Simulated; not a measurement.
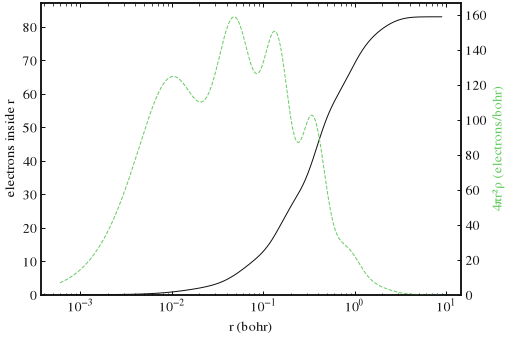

The Po⁺ ion in the configuration [Xe] 4f14 5d10 6s2 6p3 (6p1/2: 2, 6p3/2: 1). The calculation used the in-house radial solver at this level: Dirac Kohn-Sham, LDA (Slater exchange, Perdew-Wang correlation), spin-unpolarised, spherical densities, finite nucleus.

The plot shows the number of electrons inside radius r (solid) and the radial density 4πr²ρ (dashed).

Read the plot.

Answer. The count levels off at 83 electrons. Half of them lie within 0.359 bohr, 90 % within 1.34 bohr and 99 % within 3.12 bohr. The radial density has minima at 0.0206, 0.0847 and 0.242 bohr, where the count stands at 2.0, 11.0 and 30.2; these part the shells that the density resolves.

Time and hardware: the run behind this took 0.13 s (wall time) on one thread (processor not recorded).
